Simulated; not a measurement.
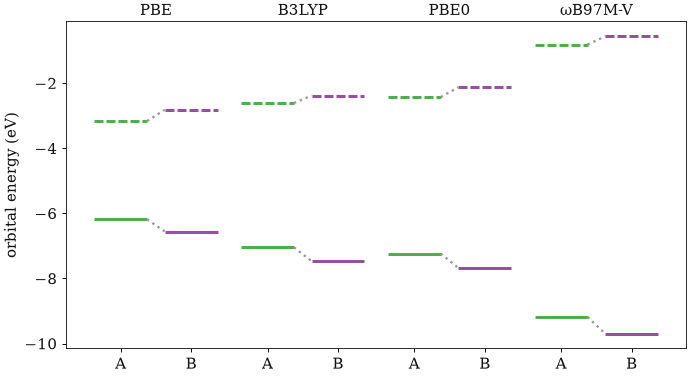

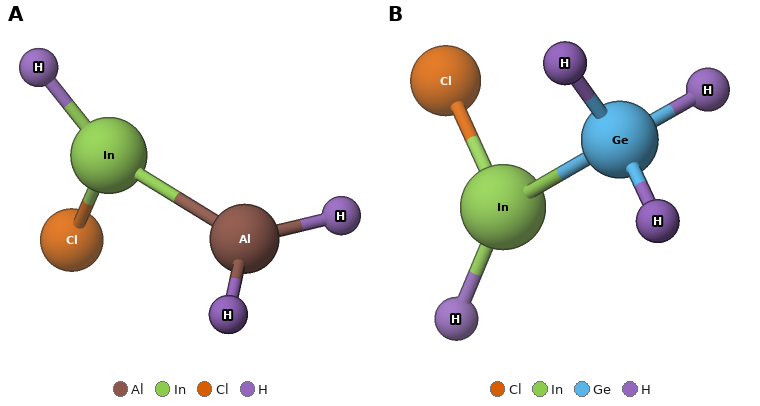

One change: A, InAlH₃Cl (SMILES [AlH2][InH][Cl]), becomes B, InGeH₄Cl (SMILES [Cl][InH][GeH3]). AlH₂ on In is replaced by GeH₃. HOMO (solid) and LUMO (dashed) computed in def2-TZVPP at PBE0-D4/def2-TZVP geometries, both minima by their frequencies, gas phase.

**What does the change do to HOMO and LUMO?**

PBE: the HOMO falls by 0.37 eV, the LUMO rises by 0.35 eV, and the separation goes from 3.02 to 3.74 eV. B3LYP: the HOMO falls by 0.42 eV, the LUMO rises by 0.23 eV, and the separation goes from 4.43 to 5.08 eV. PBE0: the HOMO falls by 0.44 eV, the LUMO rises by 0.30 eV, and the separation goes from 4.81 to 5.55 eV. ωB97M-V: the HOMO falls by 0.51 eV, the LUMO rises by 0.25 eV, and the separation goes from 8.37 to 9.13 eV.

**Do the functionals agree on the effect?**

They agree on the direction for both levels; the HOMO shift lies between −0.51 and −0.37 eV and the LUMO shift between 0.23 and 0.35 eV, while the separations themselves differ by up to 5.4 eV between functionals.

Note: core potentials past krypton; spin-orbit coupling is left out, and with In it can shift these values.
